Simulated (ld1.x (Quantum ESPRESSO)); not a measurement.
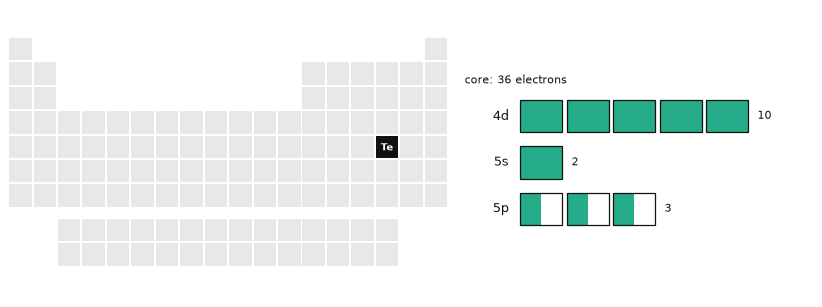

Left, the place of tellurium in the periodic table; right, the valence shells of the reference configuration: a box for each of the 2l + 1 orbitals, shaded by the share of the shell that is filled, with the electron count at the right.

**Te: pseudopotential generation (part 1 of 2)**

Tellurium (Te, Z = 52), core [Kr], reference valence 4d10 5s2 5p3 (an ion of charge +1), valence charge 16. Computed at this level: TM potential, PBE, scalar-relativistic, made with ld1.x (Quantum ESPRESSO) 7.5.

## The input
```
 &input
   title='Te', zed=52., rel=1, dft='PBE', iswitch=3,
   config='[Kr] 4d10 5s2 5p3',
   nld=3, rlderiv=2.40, eminld=-6.0, emaxld=5.0, deld=0.02
 /
 &inputp
   pseudotype=2, tm=.true., lloc=-2, rcloc=1.75,
   nlcc=.true., rcore=1.12,
   file_pseudopw='Te.UPF', file_wfcaegen='ae.wfc', file_wfcncgen='nc.wfc', file_beta='beta', file_chi='chi'
 /
3
5S  1  0   2.00   0.00  1.35  1.35  0.0
5P  2  1   3.00   0.00  2.20  2.20  0.0
4D  3  2  10.00   0.00  1.25  1.25  0.0
 &test
   configts(1)='4d10 5s2 5p3'
 /
```

## Input of the test run
```
 &input
   title='Te', zed=52., rel=1, dft='PBE', iswitch=2,
   config='[Kr] 4d10 5s2 5p3'
 /
 &test
   file_pseudo='Te.UPF', nconf=8,
   configts(1)='4d10 5s2 5p3',
   configts(2)='4d10 5s2 5p4',
   configts(3)='4d10 5s2 5p2',
   configts(4)='4d10 5s2 5p1',
   configts(5)='4d9 5s2 5p4',
   configts(6)='4d10 5s2 5p3.5',
   configts(7)='4d10 5s1 5p5',
   configts(8)='4d10 5s2 5p4.3'
 /
```

Hardware: 1 CPU thread, shared host.

Run as:
```bash
ld1.x < Te.in > Te.out
```

## Log
```
     Program LD1 v.7.5
     --------------------------- All-electron run ----------------------------

     Te
     scalar relativistic calculation

     atomic number is 52.00
     dft =PBE   lsd =0 sic =0 latt =0  beta=0.20 tr2=1.0E-14
     Exchange-correlation= PBE
                           (   1   4   3   4   0   0   0)
     mesh =1245 r(mesh) =  99.36066 a.u. xmin = -7.00 dx = 0.01250
     1 Ry =  13.60569312 eV, c = 137.03599908

     n l     nl                  e(Ry)          e(Ha)          e(eV)
     1 0     1S 1( 2.00)     -2325.3839     -1162.6919    -31638.4591
     2 0     2S 1( 2.00)      -357.1633      -178.5816     -4859.4538
     2 1     2P 1( 6.00)      -320.6826      -160.3413     -4363.1094
     3 0     3S 1( 2.00)       -71.6120       -35.8060      -974.3303
     3 1     3P 1( 6.00)       -59.7547       -29.8774      -813.0047
     4 0     4S 1( 2.00)       -12.7477        -6.3738      -173.4413
     4 1     4P 1( 6.00)        -9.0740        -4.5370      -123.4586
     3 2     3D 1(10.00)       -41.8315       -20.9157      -569.1459
     4 2     4D 1(10.00)        -3.7247        -1.8623       -50.6768
     5 0     5S 1( 2.00)        -1.7230        -0.8615       -23.4427
     5 1     5P 1( 3.00)        -1.0056        -0.5028       -13.6825

     final scf error:  4.4E-15 reached in  23 iterations

     Etot =  -13588.254684 Ry,   -6794.127342 Ha, -184877.623306 eV

     Ekin =   14237.474408 Ry,    7118.737204 Ha,  193710.707636 eV
     Encl =  -32837.559561 Ry,  -16418.779781 Ha, -446777.758296 eV
     Eh   =    5362.341150 Ry,    2681.170575 Ha,   72958.368114 eV
     Exc  =    -350.510681 Ry,    -175.255340 Ha,   -4768.940760 eV

     normalization and overlap integrals

     s(1S/1S) =  1.000000  <r> =   0.0278  <r2> =    0.0010  r(max) =   0.0178
     s(2S/2S) =  1.000000  <r> =   0.1198  <r2> =    0.0169  r(max) =   0.1014
     s(2P/2P) =  1.000000  <r> =   0.1048  <r2> =    0.0134  r(max) =   0.0810
     s(3S/3S) =  1.000000  <r> =   0.3221  <r2> =    0.1186  r(max) =   0.2934
     s(3P/3P) =  1.000000  <r> =   0.3202  <r2> =    0.1189  r(max) =   0.2861
     s(4S/4S) =  1.000000  <r> =   0.7646  <r2> =    0.6607  r(max) =   0.7038
     s(4P/4P) =  1.000000  <r> =   0.8210  <r2> =    0.7686  r(max) =   0.7399
     s(3D/3D) =  1.000000  <r> =   0.2968  <r2> =    0.1043  r(max) =   0.2372
     s(4D/4D) =  1.000000  <r> =   0.9704  <r2> =    1.1066  r(max) =   0.8076
     s(5S/5S) =  1.000000  <r> =   2.0317  <r2> =    4.6626  r(max) =   1.7749
     s(5P/5P) =  1.000000  <r> =   2.4821  <r2> =    7.0276  r(max) =   2.1144

     ------------------------ End of All-electron run ------------------------

     --------------------- Generating NC pseudopotential ---------------------

      Generating local potential from pseudized AE potential:
      Matching radius rcloc =   1.7500
      Enforcing V''(0)=0 (lloc=-2)

      Local pseudo, rcloc= 1.731 Estimated cut-off energy=    10.72 Ry

      Computing core charge for nlcc:

       r > 1.13 : true rho core
       r < 1.13 : rho core = a sin(br)/r    a=   9.29  b=   2.37

      Integrated core pseudo-charge :   5.71

      Wfc   5S  rcut= 1.348  Using Troullier-Martins method

      Wfc   5P  rcut= 2.223  Using Troullier-Martins method

      Wfc   4D  rcut= 1.251  Using Troullier-Martins method

     ------------------- End of pseudopotential generation -------------------

     --------------------------- All-electron run ----------------------------

     Te
     scalar relativistic calculation

     atomic number is 52.00
     dft =PBE   lsd =0 sic =0 latt =0  beta=0.20 tr2=1.0E-14
     Exchange-correlation= PBE
                           (   1   4   3   4   0   0   0)
     mesh =1245 r(mesh) =  99.36066 a.u. xmin = -7.00 dx = 0.01250
     1 Ry =  13.60569312 eV, c = 137.03599908

     n l     nl                  e(Ry)          e(Ha)          e(eV)
     1 0     1S 1( 2.00)     -2325.3839     -1162.6919    -31638.4591
     2 0     2S 1( 2.00)      -357.1633      -178.5816     -4859.4538
     2 1     2P 1( 6.00)      -320.6826      -160.3413     -4363.1094
     3 0     3S 1( 2.00)       -71.6120       -35.8060      -974.3303
     3 1     3P 1( 6.00)       -59.7547       -29.8774      -813.0047
     4 0     4S 1( 2.00)       -12.7477        -6.3738      -173.4413
     4 1     4P 1( 6.00)        -9.0740        -4.5370      -123.4586
     3 2     3D 1(10.00)       -41.8315       -20.9157      -569.1459
     4 2     4D 1(10.00)        -3.7247        -1.8623       -50.6768
     5 0     5S 1( 2.00)        -1.7230        -0.8615       -23.4427
     5 1     5P 1( 3.00)        -1.0056        -0.5028       -13.6825

     final scf error:  4.4E-15 reached in  23 iterations

     Etot =  -13588.254684 Ry,   -6794.127342 Ha, -184877.623306 eV

     Ekin =   14237.474408 Ry,    7118.737204 Ha,  193710.707636 eV
     Encl =  -32837.559561 Ry,  -16418.779781 Ha, -446777.758296 eV
     Eh   =    5362.341150 Ry,    2681.170575 Ha,   72958.368114 eV
     Exc  =    -350.510681 Ry,    -175.255340 Ha,   -4768.940760 eV

     normalization and overlap integrals

     s(1S/1S) =  1.000000  <r> =   0.0278  <r2> =    0.0010  r(max) =   0.0178
     s(2S/2S) =  1.000000  <r> =   0.1198  <r2> =    0.0169  r(max) =   0.1014
     s(2P/2P) =  1.000000  <r> =   0.1048  <r2> =    0.0134  r(max) =   0.0810
     s(3S/3S) =  1.000000  <r> =   0.3221  <r2> =    0.1186  r(max) =   0.2934
     s(3P/3P) =  1.000000  <r> =   0.3202  <r2> =    0.1189  r(max) =   0.2861
     s(4S/4S) =  1.000000  <r> =   0.7646  <r2> =    0.6607  r(max) =   0.7038
     s(4P/4P) =  1.000000  <r> =   0.8210  <r2> =    0.7686  r(max) =   0.7399
     s(3D/3D) =  1.000000  <r> =   0.2968  <r2> =    0.1043  r(max) =   0.2372
     s(4D/4D) =  1.000000  <r> =   0.9704  <r2> =    1.1066  r(max) =   0.8076
     s(5S/5S) =  1.000000  <r> =   2.0317  <r2> =    4.6626  r(max) =   1.7749
     s(5P/5P) =  1.000000  <r> =   2.4821  <r2> =    7.0276  r(max) =   2.1144

     ------------------------ End of All-electron run ------------------------

     Computing logarithmic derivative in   2.41096
     Computing logarithmic derivative in   2.41096
     Computing the partial wave expansion
     R is outside the sphere for l=    0 j= 0.00
     R is outside the sphere for l=    1 j= 0.00
     R is outside the sphere for l=    2 j= 0.00

     ---------------------- Testing the pseudopotential ----------------------

     Te
     scalar relativistic calculation

     atomic number is 52.00   valence charge is 16.00
     dft =PBE   lsd =0 sic =0 latt =0  beta=0.20 tr2=1.0E-14
     mesh =1245 r(mesh) =  99.36066 xmin = -7.00 dx = 0.01250

     n l     nl             e AE (Ry)        e PS (Ry)    De AE-PS (Ry)
     3 2     4D   1(10.00)       -3.72467       -3.72471        0.00003
     1 0     5S   1( 2.00)       -1.72300       -1.72299       -0.00002
     2 1     5P   1( 3.00)       -1.00564       -1.00565        0.00000

     eps = 9.3E-15  iter =  5

     Etot =  -13588.254684 Ry,   -6794.127342 Ha, -184877.623306 eV
     Etotps =  -198.692998 Ry,     -99.346499 Ha,   -2703.355959 eV

     Ekin =     129.293681 Ry,      64.646841 Ha,    1759.130147 eV
     Encl =    -355.979910 Ry,    -177.989955 Ha,   -4843.353416 eV
     Ehrt =     150.347299 Ry,      75.173649 Ha,    2045.579209 eV
     Ecxc =     -32.982123 Ry,     -16.491062 Ha,    -448.744647 eV
     (Ecc =      -8.436890 Ry,      -4.218445 Ha,    -114.789736 eV)
     Epseu=     -89.371945 Ry,     -44.685972 Ha,   -1215.967252 eV

     ---------------------- End of pseudopotential test ----------------------
```

## Output of the test run (extracts)
```
     ---------------------- Testing the pseudopotential ----------------------

     Te
     scalar relativistic calculation

     atomic number is 52.00   valence charge is 16.00
     dft =PBE   lsd =0 sic =0 latt =0  beta=0.20 tr2=1.0E-14
     mesh =1245 r(mesh) =  99.36066 xmin = -7.00 dx = 0.01250

     n l     nl             e AE (Ry)        e PS (Ry)    De AE-PS (Ry)
     3 2     4D   1(10.00)       -3.72467       -3.72471        0.00003
     1 0     5S   1( 2.00)       -1.72300       -1.72299       -0.00002
     2 1     5P   1( 3.00)       -1.00564       -1.00565        0.00000

     eps = 4.5E-15  iter =  6

     Etot =  -13588.254684 Ry,   -6794.127342 Ha, -184877.623306 eV
     Etotps =  -198.692997 Ry,     -99.346499 Ha,   -2703.355946 eV

     Ekin =     129.293683 Ry,      64.646841 Ha,    1759.130168 eV
     Encl =    -355.979910 Ry,    -177.989955 Ha,   -4843.353410 eV
     Ehrt =     150.347298 Ry,      75.173649 Ha,    2045.579204 eV
     Ecxc =     -32.982123 Ry,     -16.491062 Ha,    -448.744647 eV
     (Ecc =      -8.436890 Ry,      -4.218445 Ha,    -114.789736 eV)
     Epseu=     -89.371945 Ry,     -44.685973 Ha,   -1215.967261 eV

     ---------------------- End of pseudopotential test ----------------------

     ---------------------- Testing the pseudopotential ----------------------

     Te
     scalar relativistic calculation

     atomic number is 52.00   valence charge is 16.00
     dft =PBE   lsd =0 sic =0 latt =0  beta=0.20 tr2=1.0E-14
     mesh =1245 r(mesh) =  99.36066 xmin = -7.00 dx = 0.01250

     n l     nl             e AE (Ry)        e PS (Ry)    De AE-PS (Ry)
     3 2     4D   1(10.00)       -3.06146       -3.06964        0.00818  !
     1 0     5S   1( 2.00)       -1.11044       -1.11170        0.00126
     2 1     5P   1( 4.00)       -0.43754       -0.43797        0.00043

     eps = 2.0E-15  iter =  9

     Etot =  -13588.969734 Ry,   -6794.484867 Ha, -184887.352059 eV
     Etotps =  -199.408485 Ry,     -99.704242 Ha,   -2713.090647 eV
     dEtot_ae =      -0.715050 Ry
     dEtot_ps =      -0.715487 Ry,   Delta E=       0.000437 Ry

     Ekin =     129.574241 Ry,      64.787120 Ha,    1762.947359 eV
     Encl =    -366.508628 Ry,    -183.254314 Ha,   -4986.603918 eV
     Ehrt =     160.263787 Ry,      80.131894 Ha,    2180.499908 eV
     Ecxc =     -33.490911 Ry,     -16.745455 Ha,    -455.667052 eV
     (Ecc =      -8.436890 Ry,      -4.218445 Ha,    -114.789736 eV)
     Epseu=     -89.246974 Ry,     -44.623487 Ha,   -1214.266944 eV

     ---------------------- End of pseudopotential test ----------------------

     ---------------------- Testing the pseudopotential ----------------------

     Te
     scalar relativistic calculation

     atomic number is 52.00   valence charge is 16.00
     dft =PBE   lsd =0 sic =0 latt =0  beta=0.20 tr2=1.0E-14
     mesh =1245 r(mesh) =  99.36066 xmin = -7.00 dx = 0.01250

     n l     nl             e AE (Ry)        e PS (Ry)    De AE-PS (Ry)
     3 2     4D   1(10.00)       -4.48250       -4.46991       -0.01259  !
     1 0     5S   1( 2.00)       -2.40445       -2.40229       -0.00216
     2 1     5P   1( 2.00)       -1.63930       -1.63846       -0.00083

     eps = 7.7E-15  iter = 10

     Etot =  -13586.937253 Ry,   -6793.468626 Ha, -184859.698745 eV
     Etotps =  -197.375616 Ry,     -98.687808 Ha,   -2685.432066 eV
     dEtot_ae =       1.317431 Ry
     dEtot_ps =       1.317381 Ry,   Delta E=       0.000050 Ry

     Ekin =     128.898493 Ry,      64.449247 Ha,    1753.753343 eV
     Encl =    -343.970112 Ry,    -171.985056 Ha,   -4679.951781 eV
     Ehrt =     139.774038 Ry,      69.887019 Ha,    1901.722664 eV
     Ecxc =     -32.406824 Ry,     -16.203412 Ha,    -440.917305 eV
     (Ecc =      -8.436890 Ry,      -4.218445 Ha,    -114.789736 eV)
     Epseu=     -89.671212 Ry,     -44.835606 Ha,   -1220.038987 eV

     ---------------------- End of pseudopotential test ----------------------

     ---------------------- Testing the pseudopotential ----------------------

     Te
     scalar relativistic calculation

     atomic number is 52.00   valence charge is 16.00
     dft =PBE   lsd =0 sic =0 latt =0  beta=0.20 tr2=1.0E-14
     mesh =1245 r(mesh) =  99.36066 xmin = -7.00 dx = 0.01250

     n l     nl             e AE (Ry)        e PS (Ry)    De AE-PS (Ry)
     3 2     4D   1(10.00)       -5.31680       -5.28770       -0.02910  !
     1 0     5S   1( 2.00)       -3.13782       -3.13312       -0.00470
     2 1     5P   1( 1.00)       -2.32305       -2.32145       -0.00160

     eps = 4.2E-15  iter =  9

     Etot =  -13584.960316 Ry,   -6792.480158 Ha, -184832.801151 eV
     Etotps =  -195.399413 Ry,     -97.699707 Ha,   -2658.544454 eV
     dEtot_ae =       3.294368 Ry
     dEtot_ps =       3.293584 Ry,   Delta E=       0.000784 Ry

     Ekin =     128.417376 Ry,      64.208688 Ha,    1747.207413 eV
     Encl =    -330.753002 Ry,    -165.376501 Ha,   -4500.123848 eV
     Ehrt =     128.916606 Ry,      64.458303 Ha,    1753.999778 eV
     Ecxc =     -31.793375 Ry,     -15.896688 Ha,    -432.570908 eV
     (Ecc =      -8.436890 Ry,      -4.218445 Ha,    -114.789736 eV)
     Epseu=     -90.187018 Ry,     -45.093509 Ha,   -1227.056889 eV

     ---------------------- End of pseudopotential test ----------------------

     ---------------------- Testing the pseudopotential ----------------------

     Te
     scalar relativistic calculation

     atomic number is 52.00   valence charge is 16.00
     dft =PBE   lsd =0 sic =0 latt =0  beta=0.20 tr2=1.0E-14
     mesh =1245 r(mesh) =  99.36066 xmin = -7.00 dx = 0.01250

     n l     nl             e AE (Ry)        e PS (Ry)    De AE-PS (Ry)
     3 2     4D   1( 9.00)       -4.20658       -4.20692        0.00034
     1 0     5S   1( 2.00)       -1.88482       -1.88634        0.00152
     2 1     5P   1( 4.00)       -1.11336       -1.10123       -0.01213  !

     eps = 5.3E-15  iter = 14

     Etot =  -13585.349634 Ry,   -6792.674817 Ha, -184838.098092 eV
     Etotps =  -195.778154 Ry,     -97.889077 Ha,   -2663.697478 eV
     dEtot_ae =       2.905050 Ry
     dEtot_ps =       2.914844 Ry,   Delta E=      -0.009794 Ry

     Ekin =     121.744168 Ry,      60.872084 Ha,    1656.413794 eV
     Encl =    -348.829508 Ry,    -174.414754 Ha,   -4746.067242 eV
     Ehrt =     144.982041 Ry,      72.491020 Ha,    1972.581158 eV
     Ecxc =     -32.114982 Ry,     -16.057491 Ha,    -436.946590 eV
     (Ecc =      -8.436890 Ry,      -4.218445 Ha,    -114.789736 eV)
     Epseu=     -81.559873 Ry,     -40.779936 Ha,   -1109.678598 eV

     ---------------------- End of pseudopotential test ----------------------
```

(Continued in part 2.) Outcome of the run: generated.

Cost: the run behind this took 1.5 s of wall time on one thread (processor not recorded).
